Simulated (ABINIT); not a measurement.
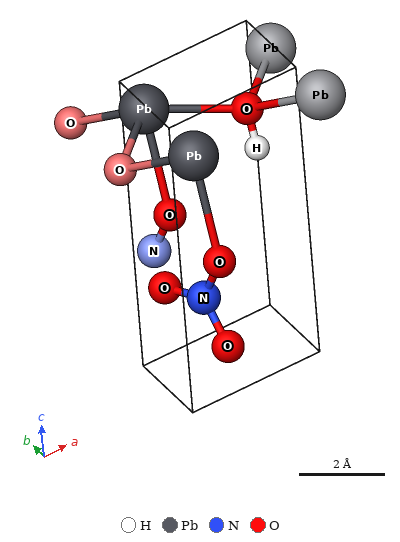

Fig. 1: The input geometry (ball-and-stick view of the cell of the calculation, seen slightly off an axis; neighbours outside the cell are drawn fainter). An atom can appear more than once, as a periodic image.

**Fields calculation, with input and output: PbHNO4**

System: PbHNO4 (P1, 7 atoms in the cell).
Method: Kohn-Sham DFT of a periodic cell, PBE, unnamed-code PAW PBE generated set soft_1, frozen core, no spin polarisation (ABINIT 10.8.3).

The structure was built on a prototype by a generator; it need not be a known phase.

## What the program printed
```
.Version 10.8.3 of ABINIT
 Symmetries : space group P1 (#  1); Bravais aP (primitive triclinic)
================================================================================
 Values of the parameters that define the memory need of the present run
     intxc =       0    ionmov =       0      iscf =      17    lmnmax =      25
     lnmax =       7     mgfft =      48  mpssoang =       4    mqgrid =    3023
     natom =       7  nloc_mem =       2    nspden =       1   nspinor =       1
    nsppol =       1      nsym =       1    n1xccc =       1    ntypat =       4
    occopt =       3   xclevel =       2
       mpw =        2112          nfft =       43200          nkpt =          51
Pmy_natom=         2
 PAW method is used; the additional fine FFT grid is defined by:
   mgfftf=        72    nfftf =    145800
================================================================================
================================================================================

--------------------------------------------------------------------------------
------------- Echo of variables that govern the present computation ------------
--------------------------------------------------------------------------------
 -outvars: echo values of preprocessed input variables --------
            acell      7.9445337099E+00  8.2000228873E+00  1.2716097534E+01 Bohr
              amu      1.00794000E+00  2.07200000E+02  1.40067400E+01
                       1.59994000E+01
          chkprim           0
      chksymtnons           0
             ecut      1.60000000E+01 Hartree
           enunit           1
                       outvar_i_n : Printing only first  50 k-points.
              ixc          11
                       outvar_i_n : Printing only first  50 k-points.
         kptrlatt        5    0    0      0    5    0      0    0    4
          kptrlen      3.97226685E+01
            natom           7
            nband          27
            ngfft          30      30      48
          ngfftdg          45      45      72
             nkpt          51
            nstep         100
             nsym           1
           ntypat           4
                       prtocc : prtvol=0, do not print more k-points.
           occopt           3
        pawecutdg      3.20000000E+01 Hartree
          pawovlp     -1.0000000000E+00
         pawxcdev           0
        prtebands           0
           prteig           0
           prtpot           1
         prtvclmb           1
           prtvha           1
            prtwf           0
            rprim      9.9884964040E-01  2.6443446700E-02  4.0001748900E-02
                       4.4154940870E-01  8.9676933460E-01  2.8963428900E-02
                       2.6167810050E-01  1.8614610670E-01  9.4703442320E-01
          spgroup           1
           tolsym      1.00000000E-06
           tolvrs      1.00000000E-09
           tsmear      1.83747000E-03 Hartree
            typat      1  2  3  4  4  4  4
           useylm           1
                       outvars : Printing only first  50 k-points.
           xangst      6.1558972695E+00  3.5396369793E+00  4.2374069937E+00
                       3.9409546318E+00  4.7366724114E+00  5.7713542970E+00
                       2.1621851545E+00  1.5295301331E+00  2.0021369924E+00
                       6.1169634709E+00  3.6060214923E+00  5.2180091774E+00
                       2.2525388637E+00  1.0553735763E+00  8.1299083080E-01
                       2.1821000352E+00  7.4811959040E-01  2.9790488832E+00
                       2.0544751273E+00  2.7722864723E+00  2.1459723836E+00
            xcart      1.1632959899E+01  6.6889444760E+00  8.0075387021E+00
                       7.4473249287E+00  8.9510136057E+00  1.0906278997E+01
                       4.0859377755E+00  2.8903930529E+00  3.7834905822E+00
                       1.1559385682E+01  6.8143930246E+00  9.8606082678E+00
                       4.2566815404E+00  1.9943670197E+00  1.5363300131E+00
                       4.1235714459E+00  1.4137411353E+00  5.6295865049E+00
                       3.8823953231E+00  5.2388621752E+00  4.0553000788E+00
             xred      8.9145000011E-01  6.8201999993E-01  6.2795999997E-01
                       1.4426000008E-01  9.2871999995E-01  8.8351999995E-01
                       2.5670000004E-01  2.8860999997E-01  3.0170999999E-01
                       8.3108000011E-01  6.5055999993E-01  7.8404999996E-01
                       3.8694000004E-01  2.2379999998E-01  1.1294999999E-01
                       3.1104000005E-01  3.5759999965E-02  4.5855999999E-01
                       7.7260000035E-02  6.0632999998E-01  3.2274999998E-01
            znucl        1.00000   82.00000    7.00000    8.00000

================================================================================

 chkinp: Checking input parameters for consistency.

================================================================================
== DATASET  1 ==================================================================

--- !DatasetInfo
iteration_state: {dtset: 1, }
dimensions: {natom: 7, nkpt: 51, mband: 27, nsppol: 1, nspinor: 1, nspden: 1, mpw: 2112, }
cutoff_energies: {ecut:  16.0, pawecutdg:  32.0, }
electrons: {nelect:   4.40000000E+01, charge:   0.00000000E+00, occopt:   3.00000000E+00, tsmear:   1.83747000E-03, }
meta: {optdriver: 0, ionmov: 0, optcell: 0, iscf: 17, paral_kgb: 0, }
...

 Exchange-correlation functional for the present dataset will be:
  GGA: Perdew-Burke-Ernzerhof functional - ixc=11
  J.P.Perdew, K.Burke, M.Ernzerhof, PRL 77, 3865 (1996)

 Real(R)+Recip(G) space primitive vectors, cartesian coordinates (Bohr,Bohr^-1):
 R(1)=  7.9353946  0.2100809  0.3177952  G(1)=  0.1286048 -0.0625717 -0.0232363
 R(2)=  3.6207153  7.3535291  0.2375008  G(2)= -0.0025981  0.1381220 -0.0264309
 R(3)=  3.3275242  2.3670520 12.0425821  G(3)= -0.0033425 -0.0010728  0.0841731
 Unit cell volume ucvol=  6.8421498E+02 bohr^3
 Angles (23,13,12)=  7.19465973E+01  7.22910148E+01  6.22306270E+01 degrees

 Coarse grid specifications (used for wave-functions):

 getcut: wavevector=  0.0000  0.0000  0.0000  ngfft=  30  30  48
         ecut(hartree)=     16.000   => boxcut(ratio)=   2.03230

 Fine grid specifications (used for densities):

 getcut: wavevector=  0.0000  0.0000  0.0000  ngfft=  45  45  72
         ecut(hartree)=     32.000   => boxcut(ratio)=   2.10734

--- Pseudopotential description ------------------------------------------------
- pspini: atom type   1  psp file is ./H.GGA_PBE-dft_soft_1.xml
 Pseudopotential format is: paw10
 basis_size (lnmax)=  3 (lmn_size=  5), orbitals=   0   0   1
 Spheres core radius: rc_sph= 1.25477815
 Shapefunction is NUMERIC type: directly read from atomic data file
 Radius for shape functions =  1.25477815
 Compensation charge density is not taken into account in XC energy/potential

- pspini: atom type   2  psp file is ./Pb.GGA_PBE-dft_soft_1.xml
 Pseudopotential format is: paw10
 basis_size (lnmax)=  7 (lmn_size= 25), orbitals=   0   0   1   1   2   2   3
 Spheres core radius: rc_sph= 2.63805767
 Shapefunction is NUMERIC type: directly read from atomic data file
 Radius for shape functions =  2.63805767
 Compensation charge density is not taken into account in XC energy/potential

- pspini: atom type   3  psp file is ./N.GGA_PBE-dft_soft_1.xml
 Pseudopotential format is: paw10
 basis_size (lnmax)=  5 (lmn_size= 13), orbitals=   0   0   1   1   2
 Spheres core radius: rc_sph= 1.93318983
 Shapefunction is NUMERIC type: directly read from atomic data file
 Radius for shape functions =  1.93318983
 Compensation charge density is not taken into account in XC energy/potential

- pspini: atom type   4  psp file is ./O.GGA_PBE-dft_soft_1.xml
 Pseudopotential format is: paw10
 basis_size (lnmax)=  5 (lmn_size= 13), orbitals=   0   0   1   1   2
 Spheres core radius: rc_sph= 1.79523982
 Shapefunction is NUMERIC type: directly read from atomic data file
 Radius for shape functions =  1.79523982
 Compensation charge density is not taken into account in XC energy/potential

   3.00679546E+03                                ecore*ucvol(ha*bohr**3)
--------------------------------------------------------------------------------

================================================================================

--- !BeginCycle
iteration_state: {dtset: 1, }
solver: {iscf: 17, nstep: 100, nline: 4, wfoptalg: 10, }
tolerances: {tolvrs: 1.00E-09, }
...

     iter   Etot(hartree)      deltaE(h)  residm     nres2
 ETOT  1  -136.01063544917    -1.360E+02 5.310E-01 4.191E+01
 ETOT  2  -136.32254533470    -3.119E-01 5.592E-02 1.901E+01
 ETOT  3  -136.28870863348     3.384E-02 2.975E-02 1.178E+00
 ETOT  4  -136.28853382244     1.748E-04 2.304E-02 4.293E-01
 ETOT  5  -136.28814622135     3.876E-04 2.535E-02 5.454E-02
 ETOT  6  -136.28844146463    -2.952E-04 6.776E-03 7.117E-03
 ETOT  7  -136.28853801875    -9.655E-05 4.345E-03 1.427E-03
 ETOT  8  -136.28856998655    -3.197E-05 1.587E-03 2.454E-04
 ETOT  9  -136.28857586277    -5.876E-06 4.583E-03 6.305E-05
 ETOT 10  -136.28857754567    -1.683E-06 9.281E-04 9.374E-06
 ETOT 11  -136.28857772072    -1.750E-07 1.299E-03 2.591E-06
 ETOT 12  -136.28857773818    -1.747E-08 3.301E-04 5.923E-07
 ETOT 13  -136.28857773816     2.535E-11 9.713E-04 1.716E-07
 ETOT 14  -136.28857773770     4.584E-10 1.376E-04 6.021E-08
 ETOT 15  -136.28857773739     3.122E-10 6.559E-04 1.225E-08
 ETOT 16  -136.28857773735     3.158E-11 8.021E-05 1.139E-09
 ETOT 17  -136.28857773737    -1.577E-11 4.138E-04 4.545E-10

 At SCF step   17       nres2   =  4.55E-10 < tolvrs=  1.00E-09 =>converged.

 Cartesian components of stress tensor (hartree/bohr^3)
  sigma(1 1)=  7.22688552E-06  sigma(3 2)=  5.06611022E-08
  sigma(2 2)=  4.94580441E-06  sigma(3 1)= -1.81837475E-07
  sigma(3 3)=  3.82579725E-06  sigma(2 1)= -8.98179824E-07

--- !ResultsGS
iteration_state: {dtset: 1, }
comment   : Summary of ground state results
lattice_vectors:
- [  7.9353946,   0.2100809,   0.3177952, ]
- [  3.6207153,   7.3535291,   0.2375008, ]
- [  3.3275242,   2.3670520,  12.0425821, ]
lattice_lengths: [   7.94453,    8.20002,   12.71610, ]
lattice_angles: [ 71.947,  72.291,  62.231, ] # degrees, (23, 13, 12)
lattice_volume:   6.8421498E+02
convergence: {deltae: -1.577E-11, res2:  4.545E-10, residm:  4.138E-04, diffor: null, }
etotal    :  -1.36288578E+02
entropy   :   0.00000000E+00
fermie    :   7.49640115E-02
cartesian_stress_tensor: # hartree/bohr^3
- [  7.22688552E-06,  -8.98179824E-07,  -1.81837475E-07, ]
- [ -8.98179824E-07,   4.94580441E-06,   5.06611022E-08, ]
- [ -1.81837475E-07,   5.06611022E-08,   3.82579725E-06, ]
pressure_GPa:  -1.5690E-01
xred      :
- [  8.9145E-01,   6.8202E-01,   6.2796E-01,  H]
- [  1.4426E-01,   9.2872E-01,   8.8352E-01, Pb]
- [  2.5670E-01,   2.8861E-01,   3.0171E-01,  N]
- [  8.3108E-01,   6.5056E-01,   7.8405E-01,  O]
- [  3.8694E-01,   2.2380E-01,   1.1295E-01,  O]
- [  3.1104E-01,   3.5760E-02,   4.5856E-01,  O]
- [  7.7260E-02,   6.0633E-01,   3.2275E-01,  O]
cartesian_forces: # hartree/bohr
- [  7.23775442E-06,  -4.99012889E-06,  -1.31451774E-04, ]
- [ -7.93387279E-07,  -5.74744043E-06,  -3.26414857E-06, ]
- [ -3.41718915E-05,   3.19744700E-05,  -1.40379593E-04, ]
- [ -6.87116459E-06,  -5.42439608E-06,   2.21987027E-04, ]
- [  3.95014360E-05,  -1.26113125E-04,  -3.06135766E-04, ]
- [  1.86992786E-05,  -2.65474003E-04,   3.23111990E-04, ]
- [ -2.36020257E-05,   3.75774623E-04,   3.61322631E-05, ]
force_length_stats: {min:   6.65711654E-06, max:   4.18601801E-04, mean:   2.34118015E-04, }
...

 Integrated electronic density in atomic spheres:
 ------------------------------------------------
 Atom  Sphere_radius  Integrated_density
    1        1.25478          1.00680557
    2        2.63806         11.74727110
    3        1.93319          6.61369592
    4        1.79524          5.78642745
    5        1.79524          5.92581582
    6        1.79524          5.97552237
    7        1.79524          5.96439187

================================================================================

 ----iterations are completed or convergence reached----

 Mean square residual over all n,k,spin=   71.400E-08; max=  41.377E-05
 reduced coordinates (array xred) for    7 atoms
       0.891450000110      0.682019999932      0.627959999966
       0.144260000080      0.928719999951      0.883519999955
       0.256700000041      0.288609999975      0.301709999985
       0.831080000115      0.650559999927      0.784049999965
       0.386940000037      0.223799999978      0.112949999991
       0.311040000050      0.035759999965      0.458559999990
       0.077260000035      0.606329999981      0.322749999975
 rms dE/dt=  1.5634E-03; max dE/dt=  3.9030E-03; dE/dt below (all hartree)
    1      -0.000012418196     -0.000022698873      0.001620031320
    2       0.000010733762     -0.000018496144      0.000104837735
    3       0.000311255350     -0.000142466225      0.001777839785
    4      -0.000012688294     -0.000052363089     -0.002588308753
    5      -0.000187483878      0.000792652577      0.003903023888
    6      -0.000193105441      0.001743318701     -0.003275649739
    7       0.000099058836     -0.002750802819     -0.001196783070

 cartesian coordinates (angstrom) at end:
    1      6.15589726950000     3.53963697930000     4.23740699370000
    2      3.94095463180000     4.73667241140000     5.77135429700000
    3      2.16218515450000     1.52953013310000     2.00213699240000
    4      6.11696347090000     3.60602149230000     5.21800917740000
    5      2.25253886370000     1.05537357630000     0.81299083080000
    6      2.18210003520000     0.74811959040000     2.97904888320000
    7      2.05447512730000     2.77228647230000     2.14597238360000

 cartesian forces (hartree/bohr) at end:
    1      0.00000723775442    -0.00000499012889    -0.00013145177372
    2     -0.00000079338728    -0.00000574744043    -0.00000326414857
    3     -0.00003417189153     0.00003197447004    -0.00014037959275
    4     -0.00000687116459    -0.00000542439608     0.00022198702729
    5      0.00003950143602    -0.00012611312457    -0.00030613576581
    6      0.00001869927864    -0.00026547400268     0.00032311199046
    7     -0.00002360202568     0.00037577462260     0.00003613226310
 frms,max,avg= 1.5707644E-04 3.7577462E-04  -2.847E-07  9.086E-06 -5.800E-06 h/b

 cartesian forces (eV/Angstrom) at end:
    1      0.00037218029647    -0.00025660274462    -0.00675952198283
    2     -0.00004079761421    -0.00029554526964    -0.00016784926791
    3     -0.00175718931315     0.00164419335679    -0.00721860889562
    4     -0.00035332948937    -0.00027893366127     0.01141503190388
    5      0.00203124550981    -0.00648499760545    -0.01574213401703
    6      0.00096155556850    -0.01365122208828     0.01661508658699
    7     -0.00121366495806     0.01932310801248     0.00185799567253
 frms,max,avg= 8.0771954E-03 1.9323108E-02  -1.464E-05  4.672E-04 -2.982E-04 e/A
 length scales=  7.944533709942  8.200022887303 12.716097534288 bohr
              =  4.204066187700  4.339265237900  6.729069022200 angstroms
 Fermi (or HOMO) energy (eV) =   2.03987   Average Vxc (eV)=  -8.52140
 Eigenvalues (   eV  ) for nkpt=  51  k points:
 kpt#   1, nband= 27, wtk=  0.01000, kpt=  0.0000  0.0000  0.0000 (reduced coord)
 -25.34166  -19.95726  -19.63929  -17.15147  -14.84689  -14.82715  -14.82558  -14.81024
 -14.79437   -9.67437   -7.32438   -7.24424   -6.96754   -5.56875   -3.08920   -2.01273
  -1.78114   -1.55303   -1.53955   -1.06332   -0.86231   -0.22792    4.07857    4.82378
   5.97645    6.72830    6.80322
 prteigrs : prtvol=0 or 1, do not print more k-points.

--- !EnergyTerms
iteration_state     : {dtset: 1, }
comment             : Components of total free energy in Hartree
kinetic             :  4.05387892013737E+01
hartree             :  4.71024120178942E+01
xc                  : -2.04708872028047E+01
Ewald energy        : -8.51497039610460E+01
psp_core            :  4.39451861091797E+00
local_psp           : -1.31854221550149E+02
PAW spherical_terms :  9.15051568537309E+00
internal            : -1.36288577198441E+02
'-kT*entropy'       : -1.75385140969088E-14
total_energy        : -1.36288577198441E+02
total_energy_eV     : -3.70860111506198E+03
...

--- !EnergyTermsDC
iteration_state     : {dtset: 1, }
comment             : '"Double-counting" decomposition of free energy'
band_energy         : -1.50870305945708E+01
Ewald energy        : -8.51497039610460E+01
psp_core            :  4.39451861091797E+00
xc_dc               : -4.60829533086781E+01
PAW spherical_terms :  5.63659151600625E+00
internal            : -1.36288577737371E+02
'-kT*entropy'       : -1.75385140969088E-14
total_energy_dc     : -1.36288577737371E+02
total_energy_dc_eV  : -3.70860112972700E+03
...

--- !EnergyTermsWithPAWCore
iteration_state     : {dtset: 1, }
comment             : 'Components of total free energy, including PAW core contributions'
Total energy        : -1.84066071639190E+04
Total energy DC     : -1.84066071644579E+04
Total energy (eV)   : -5.00869297015440E+05
Total energy DC (eV): -5.00869297030105E+05
...

 Cartesian components of stress tensor (hartree/bohr^3)
  sigma(1 1)=  7.22688552E-06  sigma(3 2)=  5.06611022E-08
  sigma(2 2)=  4.94580441E-06  sigma(3 1)= -1.81837475E-07
  sigma(3 3)=  3.82579725E-06  sigma(2 1)= -8.98179824E-07

-Cartesian components of stress tensor (GPa)         [Pressure= -1.5690E-01 GPa]
- sigma(1 1)=  2.12622313E-01  sigma(3 2)=  1.49050109E-03
- sigma(2 2)=  1.45510589E-01  sigma(3 1)= -5.34984321E-03
- sigma(3 3)=  1.12558841E-01  sigma(2 1)= -2.64253628E-02

== END DATASET(S) ==============================================================
================================================================================

 -outvars: echo values of variables after computation  --------
            acell      7.9445337099E+00  8.2000228873E+00  1.2716097534E+01 Bohr
           etotal     -1.3628857774E+02
            fcart      7.2377544212E-06 -4.9901288890E-06 -1.3145177372E-04
                      -7.9338727870E-07 -5.7474404266E-06 -3.2641485658E-06
                      -3.4171891528E-05  3.1974470035E-05 -1.4037959275E-04
                      -6.8711645889E-06 -5.4243960769E-06  2.2198702729E-04
                       3.9501436020E-05 -1.2611312457E-04 -3.0613576581E-04
                       1.8699278637E-05 -2.6547400268E-04  3.2311199046E-04
                      -2.3602025683E-05  3.7577462260E-04  3.6132263101E-05
            rprim      9.9884964040E-01  2.6443446700E-02  4.0001748900E-02
                       4.4154940870E-01  8.9676933460E-01  2.8963428900E-02
                       2.6167810050E-01  1.8614610670E-01  9.4703442320E-01
           strten      7.2268855246E-06  4.9458044091E-06  3.8257972490E-06
                       5.0661102175E-08 -1.8183747470E-07 -8.9817982397E-07
           xangst      6.1558972695E+00  3.5396369793E+00  4.2374069937E+00
                       3.9409546318E+00  4.7366724114E+00  5.7713542970E+00
                       2.1621851545E+00  1.5295301331E+00  2.0021369924E+00
                       6.1169634709E+00  3.6060214923E+00  5.2180091774E+00
                       2.2525388637E+00  1.0553735763E+00  8.1299083080E-01
                       2.1821000352E+00  7.4811959040E-01  2.9790488832E+00
                       2.0544751273E+00  2.7722864723E+00  2.1459723836E+00
             xred      8.9145000011E-01  6.8201999993E-01  6.2795999997E-01
                       1.4426000008E-01  9.2871999995E-01  8.8351999995E-01
                       2.5670000004E-01  2.8860999997E-01  3.0170999999E-01
                       8.3108000011E-01  6.5055999993E-01  7.8404999996E-01
                       3.8694000004E-01  2.2379999998E-01  1.1294999999E-01
                       3.1104000005E-01  3.5759999965E-02  4.5855999999E-01
                       7.7260000035E-02  6.0632999998E-01  3.2274999998E-01
 Calculation completed.
```

This output came from the following input.

## Input
```
# Pseudopotentials
pp_dirpath "./"
pseudos "H.GGA_PBE-dft_soft_1.xml, Pb.GGA_PBE-dft_soft_1.xml, N.GGA_PBE-dft_soft_1.xml, O.GGA_PBE-dft_soft_1.xml"

# Structure
acell 4.2040661877 4.3392652379 6.7290690222 Angstrom
rprim
     0.9988496404     0.0264434467     0.0400017489
     0.4415494087     0.8967693346     0.0289634289
     0.2616781005     0.1861461067     0.9470344232
ntypat 4
znucl 1 82 7 8
natom 7
typat 1 2 3 4 4 4 4
xcart
     6.1558972695     3.5396369793     4.2374069937
     3.9409546318     4.7366724114     5.7713542970
     2.1621851545     1.5295301331     2.0021369924
     6.1169634709     3.6060214923     5.2180091774
     2.2525388637     1.0553735763     0.8129908308
     2.1821000352     0.7481195904     2.9790488832
     2.0544751273     2.7722864723     2.1459723836 Angstrom
chkprim 0
chksymtnons 0
tolsym 1.0e-6

# Plane-wave basis
ecut 16.0
pawecutdg 32.0
pawxcdev 0
pawovlp -1

# k points
kptopt 1
ngkpt 5 5 4
nshiftk 1
shiftk 0.0 0.0 0.0

# Exchange and correlation
ixc 11

# Bands and occupations
nband 27
occopt 3
tsmear 0.00183747

# SCF cycle
nstep 100
tolvrs 1.0e-9

# Output
iomode 3
prtwf 0
prteig 0
prtebands 0
enunit 1
prtden 1
prtvha 1
prtvclmb 1
prtpot 1
```

Command:
```bash
mpirun --bind-to none -np 4 abinit run.abi > log 2>&1
```

## Summary

| quantity | value |
| --- | --- |
| outcome | converged |
| space group (tolerance 0.01 Å) | P1 (1) |
| electrons treated | 44 |
| free energy | −3708.6011 eV |
| Fermi energy | 2.040 eV |
| gap on the k-point mesh | 2.88 eV |
| pressure | −0.16 GPa |
| largest force (length of the vector) | 0.022 eV/Å |
| hardware | 4 threads of Arm Neoverse V2, 24 GiB of memory available, shared host |
| wall time | 63 s (CPU time 4.2 min) |
| peak memory | 1.1 GiB |

Points of doubt noted for this run: PAW spheres overlap. Spin–orbit coupling is left out, which matters for Pb.
